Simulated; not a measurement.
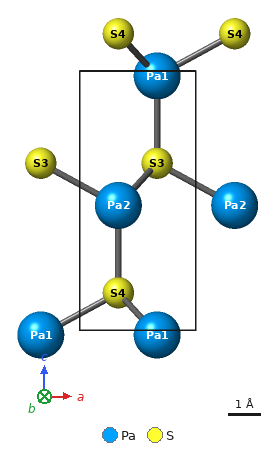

Starting structure of crystalline PaS (built on the wurtzite type) (coarse preliminary run). A ball-and-stick model of the cell of the calculation, seen along the b axis.

Case: volume 31.671 Å^3/atom.

These are results of an electronic-structure code, DFT PBE+U, scalar-relativistic, plane waves, PAW, not measurements.

The input:
```yaml
crystal:
  lattice:
    - [4.2332728234, 0.0, 0.0]
    - [-2.1166364117, 3.6661218062, 0.0]
    - [0.0, 0.0, 8.1627178705]
  atoms:
    - { symbol: Pa, position: [0.6666666667, 0.3333333333, -0.0188762188], spin: 1.73 }
    - { symbol: Pa, position: [0.3333333333, 0.6666666667, 0.4811237812], spin: 1.73 }
    - { symbol: S, position: [0.6666666667, 0.3333333333, 0.6440762188] }
    - { symbol: S, position: [0.3333333333, 0.6666666667, 0.1440762188] }
basis:
  ecutwfc: 420
  ecutrho_ratio: 4
kpoints:
  mp_grid: { grid: [6, 6, 4] }
hamiltonian:
  xc: pbe
  hubbard:
    sites:
      - { species: Pa, l: f, u_eff: 3.0, starting_ns: start.occupation_matrices }
    ns_hold: { iters: 6 }
scf:
  occupations: { method: gaussian, width: 0.05 }
  lower_state_search: "off"
output:
  forces: true
  stress: true
  eigenvalues: true
  populations: true
magnetization:
  spin_polarized: true
relax:
  f_tol: 0.01
  max_steps: 40
  cell: { stress_tol: 0.1, fix: [volume] }
```

Question: Where does the relaxation end?

Answer: The largest moves relative to the cell, 0.008 Å, are those of Pa1, Pa2, S3 and S4. S4 goes along −c. Largest moves by element: S 0.008 Å, Pa 0.008 Å. The drawn cell changes at constant volume: a = b 4.233 → 4.251 Å (+0.4 %), c 8.163 → 8.093 Å (−0.9 %). Some distances before and after: Pa1–S3 2.751 → 2.745 Å, Pa1–S4 2.783 → 2.779 Å. The space group stays P6_3mc (No. 186). After 2 accepted moves (3 points after the start) the energy has fallen by 0.4 meV per atom. The largest force component goes from 0.027 to 0.0083 eV/Å. The pressure goes from −0.16 to 0.00 GPa. The SCF was repeated once at an unchanged geometry on a basis and grid sized afresh for the cell, which shifted the energy by less than 0.05 meV per atom at most.

Step by step:

| step | E − E(0), meV/atom | largest force component, eV/Å | pressure, GPa | note |
| --- | --- | --- | --- | --- |
| 0 | 0.00 | 0.0274 | -0.16 |  |
| 1 | -0.39 | 0.0288 | -0.02 |  |
| 2 | -0.42 | 0.0084 | 0.00 |  |
| 3 | -0.42 | 0.0083 | 0.00 | same geometry, new basis |

The structure at the end:

```xyz
4
Lattice="4.2515 0.0000 0.0000 -2.1257 3.6819 0.0000 0.0000 0.0000 8.0929" Properties=species:S:1:pos:R:3 pbc="T T T"
Pa    2.1257    1.2273    7.9485
Pa    0.0000    2.4546    3.9021
S     2.1257    1.2273    5.2040
S     0.0000    2.4546    1.1576
```

After the run, drawn alike:

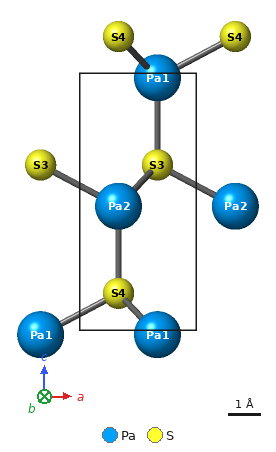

The PBE+U fixed-volume relaxation behind this (4 atoms in its input) needed 49 s (wall time) on 2 threads (processor not recorded). The program was a development build.
